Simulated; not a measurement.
## Single-point calculation of TlCl

- system: TlCl (Pm-3m, 2 atoms in the cell)
- method: DFT r2SCAN, scalar-relativistic, plane waves, PAW, no spin polarisation

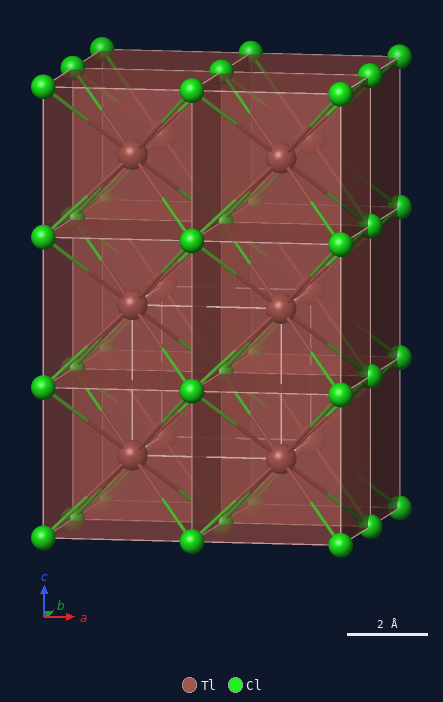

*The structure as given in the input (polyhedral view of the cell of the calculation, repeated 1 × 1 × 2, seen slightly off an axis; polyhedra are completed across the faces of the cell). An atom can appear more than once, as a periodic image.*

Results in brief

- outcome: converged
- space group (tolerance 0.01 Å): Pm-3m (221)
- electrons treated: 20
- free energy: −12544.4554 eV
- Fermi energy: 6.172 eV
- gap on the k-point mesh: 2.50 eV
- pressure: 0.10 GPa
- largest force (length of the vector): under 0.001 eV/Å
- hardware: 4 threads of Arm Neoverse V2, 112 GiB of memory available, shared host
- wall time: 1.5 s (CPU time 5.2 s)
- peak memory: 0.48 GiB

Remarks

Spin–orbit coupling is left out, which matters for Tl.

Input file
```yaml
crystal:
  lattice:
    - [3.8339977844, 0.0, 0.0]
    - [0.0, 3.8339977844, 0.0]
    - [0.0, 0.0, 3.8339977844]
  atoms:
    - { symbol: Tl, position: [0.0, 0.0, 0.0] }
    - { symbol: Cl, position: [0.5, 0.5, 0.5] }
basis:
  ecutwfc: 500
  ecutrho_ratio: 4
kpoints:
  mp_grid: { grid: [10, 10, 10] }
hamiltonian:
  xc: r2scan
scf:
  occupations: { method: gaussian, width: 0.05 }
output:
  forces: true
  stress: true
  eigenvalues: true
```

Launch command:
```bash
dft run input.yaml --threads 4 --pin off --max-ram 9216MiB --backend cpu --events-out ev --progress --plain --runs-dir out
```

The program's output
```
Engine: dft, aarch64-unknown-linux-gnu
Pseudopotentials: kind: paw
Pseudopotential: Tl, paw, valence charge 13, recommended cutoff 500 eV (meta_gga), Tl.paw
Pseudopotential: Cl, paw, valence charge 7, recommended cutoff 500 eV (meta_gga), Cl.paw
Functional definition: r2SCAN
  parameter k0 = 0.174
  parameter k1 = 0.065
  parameter a1 = 4.9479
  exchange = r2scan_x(k0 = k0, k1 = k1, a1 = a1)
  correlation = r2scan_c
Crystal: 2 atoms, lattice volume = 56.358 Å³
Basis set: ecut = 500 eV, 1365 PW (Γ), exchange–correlation on 120×120×120 points (64 copies of the dense FFT grid, shifted against one another)
Bands: 14, of which v1, the nominal top of the filled ones, is band 10 counted from 1 (9 counted from 0)
Symmetry: 48 space group operations
Space group: Pm-3m (ITA 221), of the structure as read, at distance tolerance 3.8e-5 Å
k-points: 56 of 1000
Non-local potential: Tl, projectors of the file, l = 0: 2, l = 1: 2, l = 2: 2, l = 3: 1
Non-local potential: Cl, projectors of the file, l = 0: 2, l = 1: 2, l = 2: 2
PAW form: soft (Blöchl's): semilocal exchange-correlation on the pseudo side does not see the compensation charge
PAW frozen core: Tl, regenerated for the run's functional (the file was generated under x = pbe(κ = 0.804, μ = 0.2195149727645171), c = pbe(β = 0.06672455060314922))
PAW frozen core: Cl, regenerated for the run's functional (the file was generated under x = pbe(κ = 0.804, μ = 0.2195149727645171), c = pbe(β = 0.06672455060314922))
PAW one-centre angular grid: Tl, 590 points (default); XC on 160 Gauss nodes
PAW one-centre angular grid: Cl, 302 points (default); XC on 160 Gauss nodes
Initial density: superposition of atomic densities (neutral atoms: chi_scale 0, normalization atom), corrected by the library's trained network
Initial wavefunctions: pseudopotential atomic-orbital guess
Functional: x = r2scan, c = r2scan; τ floored in thin density (d = 2e-4 eV/Å³)
SCF iter   1: F=—  HF=-12544.459173 eV  |F-HF|=—  |Δ(HF+E_count)|=         —  Δρ=6.84e-3  dr2=2.04e-2  dr2_τ=2.94e-3  ethr=1.77e-3  ⟨swp⟩=6.2  Hψ=4548  notcnv=0
preconditioner: auto → none  [insulator: Δε(μ)=2.487 eV  Ē_g=14.279 eV  σ=0.050 eV  W_gap=1.00  n_scr=6 (ndim 8)  ℏωp=22.1 eV  f_vac=0.000  D(μ)=0.00/eV (n_scr^D=0)  ε∞_Penn≈3.4]
SCF iter   2: F=—  HF=-12544.455371 eV  |F-HF|=—  |Δ(HF+E_count)|=   3.80e-3  Δρ=1.64e-3  dr2=9.89e-4  dr2_τ=5.46e-4  ethr=1.02e-4  ⟨swp⟩=2.0  Hψ=1962  notcnv=0
SCF iter   3: F=—  HF=-12544.455379 eV  |F-HF|=—  |Δ(HF+E_count)|=   8.10e-6  Δρ=7.17e-4  dr2=1.51e-4  dr2_τ=1.22e-5  ethr=4.94e-6  ⟨swp⟩=1.2  Hψ=795  notcnv=0
SCF iter   4: F=—  HF=-12544.455375 eV  |F-HF|=—  |Δ(HF+E_count)|=   3.84e-6  Δρ=1.48e-4  dr2=1.56e-5  dr2_τ=3.29e-6  ethr=7.53e-7  ⟨swp⟩=2.4  Hψ=1124  notcnv=0
SCF iter   5: F=—  HF=-12544.455370 eV  |F-HF|=—  |Δ(HF+E_count)|=   5.61e-6  Δρ=3.54e-5  dr2=2.70e-7  dr2_τ=1.94e-8  ethr=7.81e-8  ⟨swp⟩=2.0  Hψ=1251  notcnv=0
SCF iter   6: F=-12544.455370 eV  HF=-12544.455370 eV  |F-HF|=2.97e-9  |Δ(HF+E_count)|=   2.68e-7  Δρ=3.60e-6  dr2=8.76e-9  dr2_τ=1.79e-9  ethr=5.00e-10  ⟨swp⟩=5.9  Hψ=3747  notcnv=0
SCF 1 converged in 6 iterations: F = -12544.455370 eV  dr2 = 8.76e-9
  greatest PAW one-centre occupation: 0.965 electrons in one spin orbital (limit 2), on the Tl atom at site 0 (counted from 0), in its partial waves of l = 2
```

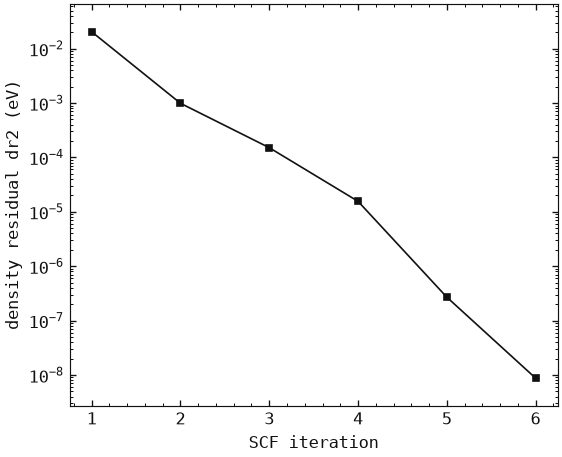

*Convergence of the self-consistent field: density residual dr2 against the SCF iteration.*

The residual falls at every step.

```
SCF converged after 6 iterations
Free energy (F): -12544.455370 eV
Harris-Foulkes:  -12544.455370 eV  (|F-HF|=2.97e-9)
Internal energy: -12544.455370 eV  (E = F + TS)
E sigma→0 (E₀):  -12544.455370 eV
Fermi energy:    6.171503 eV
--- Per-component energies (eV) ---
  E_band       = -49.939543
  E_kinetic    = 492.796384
  E_local      = -1194.064022  (includes V_loc(G=0)·N_el)
  E_nonlocal   = 346.519791
  E_hartree    = 424.181056
  E_xc         = -323.667528
  E_vxc        = -292.214088  (∫ρ·V_xc dr)
  E_paw        = -10855.509777  (= ΣΔE_a)
  E_vpaw       = -270.468774  (= ΣTr[D̂ρ^β])
  E_aug_tail   = 0.000053  (compensation charges beyond the density's cutoff)
  E_vtau       = 19.130863  (kinetic-family band-sum trace: ∫τ·v_τ [+ j·A + Jᵃ·Aᵃ] dr)
  E_ewald      = -1435.614681
  E_core_change = 0.903354  (= ΣΔE_core)
  E_smearing   = -0.000000  (= −TS)
  E_closure    = 0.000000  (closes the sum)
  Σ components = -12544.455370   (vs F -12544.455370, Δ=0.00e0)
--- Forces (eV/Å), atoms counted from 1 ---
  atom   1  Tl    -0.00000000     0.00000000     0.00000000
  atom   2  Cl     0.00000000    -0.00000000    -0.00000000
  max |Σ_I F_I| component: 1.08e-30 eV/Å
--- Stress (GPa, compression-positive) ---
        0.099304       0.000000       0.000000
        0.000000       0.099304       0.000000
        0.000000       0.000000       0.099304
  P = ⅓ Tr σ = 0.0993 GPa (0.993 kbar)
--- Band table (eV; the first three rows and the last of 56) ---
  k-point 0: bands = ["-9.4950", "-5.3979", "-5.3979", "-5.1474", "-5.1474", "-5.1474", "0.4205", "3.3041", "3.3041", "3.3041", "13.2265", "13.2265", "13.2654", "13.2654"]
  k-point 1: bands = ["-9.4724", "-5.3966", "-5.3809", "-5.1552", "-5.1552", "-5.1467", "0.3105", "3.3424", "3.3424", "3.4042", "12.0033", "13.1365", "13.1365", "13.2883"]
  k-point 2: bands = ["-9.4122", "-5.3931", "-5.3369", "-5.1754", "-5.1754", "-5.1448", "0.0396", "3.4448", "3.4448", "3.6882", "10.5276", "12.8010", "12.8010", "13.4675"]
  k-point 55: bands = ["-8.9388", "-5.3268", "-5.3268", "-5.3268", "-5.0831", "-5.0831", "2.7913", "2.7913", "2.7913", "2.8119", "7.8260", "7.8260", "7.8260", "18.6398"]
```
